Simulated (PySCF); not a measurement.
# Spin–spin coupling calculation of C6H7FO2

- system: C6H7FO2, SMILES COC1=C(F)CCC1=O
- method: KT3/pcseg-1 indirect spin-spin coupling, non-relativistic, gas phase (PySCF 2.14.0)

The geometry comes from this level: GFN2-xTB. It belongs to a series of runs on one base structure; here: KT3/pcseg-1; conv 1e-11. Figures and captions count atoms from 1; the log counts them from 0 in places.

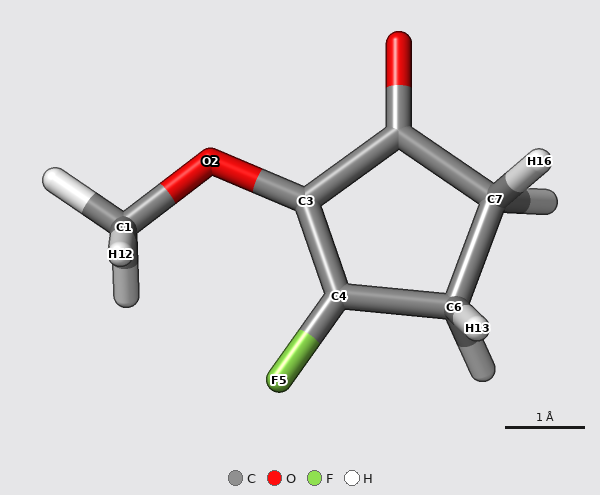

The input geometry (stick view, seen at a tilt; atoms are numbered from 1 in the order of the input). Bond lengths as drawn: C–C 1.34 to 1.53 Å, C–F 1.35 Å, C–H 1.09 Å and C–O 1.20 to 1.41 Å.

## Summary

| quantity | value |
| --- | --- |
| outcome | converged |
| total energy | −489.949503 hartree |
| HOMO | −5.84 eV |
| LUMO | −1.98 eV |
| dipole moment | 3.31 D |
| hardware | 1 CPU thread, shared host |
| wall time | 34 s |
| peak memory | 0.63 GiB |

## Notes

Settings chosen away from the usual ones: KT3/pcseg-1; conv 1e-11.

## Input
```
{"job": {"kind": "j", "xc": "KT3", "basis": "pcseg-1", "scf": {"conv": 1e-11}}, "charge": 0, "multiplicity": 1}
C      2.675744    -0.057223     0.359039
O      1.543815     0.624596     0.859922
C      0.347685     0.294317     0.344995
C     -0.028311    -0.589168    -0.593946
F      0.766442    -1.420004    -1.299230
C     -1.496043    -0.630387    -0.862285
C     -2.056306     0.418927     0.096580
C     -0.864597     0.988799     0.849171
O     -0.906021     1.843290     1.694014
H      3.529157     0.348985     0.897593
H      2.604702    -1.132877     0.542226
H      2.801944     0.116408    -0.713142
H     -1.702477    -0.394890    -1.908938
H     -1.893989    -1.629526    -0.670104
H     -2.760605    -0.001693     0.814111
H     -2.568735     1.229390    -0.421417
```

The first line tells a small driver script what to run in PySCF; the rest is the geometry in Å.

Launch command:
```bash
OMP_NUM_THREADS=1 python <driver script> task.json out
```

## The program's output
```
final grid: 138872 points
cycle   1  E = -489.7045178600  dE =  1.460e+00  |g| = 1.095e+00  |ddm| = 4.284e+00
cycle   2  E = -487.4868812783  dE =  2.218e+00  |g| = 3.232e+00  |ddm| = 5.925e+00
cycle   3  E = -489.8769799678  dE = -2.390e+00  |g| = 5.353e-01  |ddm| = 5.285e+00
cycle   4  E = -489.9250159115  dE = -4.804e-02  |g| = 3.177e-01  |ddm| = 1.051e+00
cycle   5  E = -489.9454024544  dE = -2.039e-02  |g| = 1.296e-01  |ddm| = 4.370e-01
cycle   6  E = -489.9491322160  dE = -3.730e-03  |g| = 3.752e-02  |ddm| = 1.648e-01
cycle   7  E = -489.9494401581  dE = -3.079e-04  |g| = 1.698e-02  |ddm| = 4.973e-02
cycle   8  E = -489.9495012838  dE = -6.113e-05  |g| = 2.367e-03  |ddm| = 2.074e-02
cycle   9  E = -489.9495023212  dE = -1.037e-06  |g| = 1.006e-03  |ddm| = 3.669e-03
cycle  10  E = -489.9495025819  dE = -2.608e-07  |g| = 1.946e-04  |ddm| = 1.568e-03
cycle  11  E = -489.9495025901  dE = -8.116e-09  |g| = 7.192e-05  |ddm| = 3.081e-04
cycle  12  E = -489.9495025911  dE = -1.081e-09  |g| = 1.815e-05  |ddm| = 7.622e-05
cycle  13  E = -489.9495025912  dE = -4.536e-11  |g| = 9.778e-06  |ddm| = 2.901e-05
cycle  14  E = -489.9495025912  dE = -1.978e-11  |g| = 1.839e-06  |ddm| = 1.165e-05
cycle  15  E = -489.9495025912  dE = -1.251e-12  |g| = 1.030e-06  |ddm| = 2.174e-06
converged SCF energy = -489.9495025912

Indirect spin-spin couplings (Hz)
  i      j    bonds     total        FC       PSO       DSO        SD
  0 C    4 F    4      3.437     3.950    -0.388     0.185    -0.310
  0 C    9 H    1    149.536   148.865    -0.084     0.755         -
  0 C   10 H    1    149.074   148.317    -0.089     0.846         -
  0 C   11 H    1    149.124   148.368    -0.089     0.846         -
  0 C   12 H    5     -0.236    -0.154     0.148    -0.230         -
  0 C   13 H    5     -0.238    -0.156     0.147    -0.229         -
  1 O    4 F    3     -9.128    -4.448    -0.141     0.042    -4.581
  1 O    9 H    2    -13.368   -12.747    -0.655     0.034         -
  1 O   10 H    2     -1.712    -1.227    -0.570     0.084         -
  1 O   11 H    2     -1.718    -1.233    -0.569     0.085         -
  1 O   12 H    4     -1.159    -1.249    -0.082     0.171         -
  1 O   13 H    4     -1.162    -1.252    -0.082     0.171         -
  1 O   14 H    4     -0.220    -0.335    -0.042     0.156         -
  1 O   15 H    4     -0.219    -0.333    -0.042     0.156         -
  2 C    4 F    2     -9.199     8.240   -24.003    -0.027     6.592
  2 C    9 H    3      9.220     9.495     0.238    -0.513         -
  2 C   10 H    3      0.659     0.744    -0.173     0.088         -
  2 C   11 H    3      0.647     0.734    -0.173     0.087         -
  2 C   12 H    3      4.588     4.682     0.132    -0.226         -
  2 C   13 H    3      4.591     4.685     0.132    -0.226         -
  2 C   14 H    3      0.269     0.333     0.122    -0.185         -
  2 C   15 H    3      0.267     0.330     0.122    -0.185         -
  3 C    4 F    1   -263.900  -258.032    -6.816     1.123    -0.174
  3 C    9 H    4     -0.696    -0.465     0.108    -0.339         -
  3 C   10 H    4      0.892     0.944    -0.245     0.193         -
  3 C   11 H    4      0.894     0.947    -0.245     0.192         -
  3 C   12 H    2    -10.007    -9.964    -0.160     0.118         -
  3 C   13 H    2    -10.009    -9.967    -0.161     0.118         -
  3 C   14 H    3      4.117     4.169     0.129    -0.181         -
  3 C   15 H    3      4.111     4.163     0.128    -0.180         -
  4 F    5 C    2     12.686    16.834    -5.202    -0.027     1.081
  4 F    6 C    3     -0.829     0.064    -0.797    -0.283     0.187
  4 F    7 C    3      5.641     4.281     0.049    -0.226     1.538
  4 F    8 O    4    -19.114    -3.696    -6.941     0.182    -8.659
  4 F    9 H    5      5.145     6.040     0.306    -1.069    -0.132
  4 F   10 H    5      5.889     6.155    -1.470     1.264    -0.060
  4 F   11 H    5      5.892     6.162    -1.477     1.266    -0.059
  4 F   12 H    3     -2.700    -3.210     0.724    -0.162    -0.053
  4 F   13 H    3     -2.712    -3.221     0.724    -0.161    -0.053
  4 F   14 H    4      3.184     3.680     0.695    -1.225     0.034
  4 F   15 H    4      3.182     3.677     0.695    -1.224     0.034
  5 C    9 H    5      0.251     0.355     0.208    -0.313         -
  5 C   10 H    5     -0.243    -0.176     0.108    -0.174         -
  5 C   11 H    5     -0.243    -0.177     0.108    -0.175         -
  5 C   12 H    1    150.444   148.985     0.486     0.974         -
  5 C   13 H    1    150.427   148.967     0.486     0.974         -
  5 C   14 H    2     -1.331    -1.389     0.149    -0.090         -
  5 C   15 H    2     -1.332    -1.391     0.149    -0.090         -
  6 C   12 H    2     -2.268    -2.329     0.151    -0.090         -
  6 C   13 H    2     -2.269    -2.330     0.151    -0.090         -
  6 C   14 H    1    147.755   146.280     0.521     0.953         -
  6 C   15 H    1    147.748   146.273     0.521     0.953         -
  7 C   10 H    4     -0.387    -0.329     0.127    -0.184         -
  7 C   11 H    4     -0.386    -0.329     0.127    -0.185         -
  7 C   12 H    3      1.963     2.077     0.051    -0.165         -
  7 C   13 H    3      1.953     2.067     0.051    -0.165         -
  7 C   14 H    2     -5.314    -5.347    -0.112     0.144         -
  7 C   15 H    2     -5.318    -5.351    -0.112     0.144         -
  8 O   12 H    4     -1.351    -1.597     0.044     0.201         -
  8 O   13 H    4     -1.352    -1.597     0.044     0.201         -
  8 O   14 H    3     -1.883    -2.143     0.182     0.078         -
  8 O   15 H    3     -1.884    -2.144     0.182     0.078         -
  9 H   10 H    2    -10.938   -10.346     1.854    -2.446         -
  9 H   11 H    2    -10.924   -10.331     1.855    -2.447         -
  9 H   12 H    6     -0.486    -0.102     0.735    -1.119         -
  9 H   13 H    6     -0.485    -0.102     0.735    -1.118         -
  9 H   14 H    6     -0.369    -0.019     0.681    -1.031         -
  9 H   15 H    6     -0.370    -0.020     0.681    -1.031         -
 10 H   11 H    2     -8.456    -8.026     1.671    -2.102         -
 10 H   12 H    6      0.305     0.641     0.625    -0.960         -
 10 H   13 H    6      0.472     0.634     0.238    -0.400         -
 10 H   14 H    6     -0.333    -0.083     0.445    -0.695         -
 10 H   15 H    6     -0.453    -0.085     0.707    -1.075         -
 11 H   12 H    6      0.472     0.635     0.241    -0.403         -
 11 H   13 H    6      0.307     0.642     0.624    -0.960         -
 11 H   14 H    6     -0.452    -0.084     0.707    -1.075         -
 11 H   15 H    6     -0.333    -0.083     0.447    -0.697         -
 12 H   13 H    2    -17.295   -17.062     1.699    -1.933         -
 12 H   14 H    3      0.811     1.447     1.326    -1.962         -
 12 H   15 H    3      5.463     5.192    -0.255     0.525         -
 13 H   14 H    3      5.463     5.193    -0.254     0.524         -
 13 H   15 H    3      0.816     1.452     1.327    -1.963         -
 14 H   15 H    2    -19.419   -19.188     1.756    -1.987         -
```

Hardware used: one thread of Arm Neoverse V1. The machine was shared with other jobs.
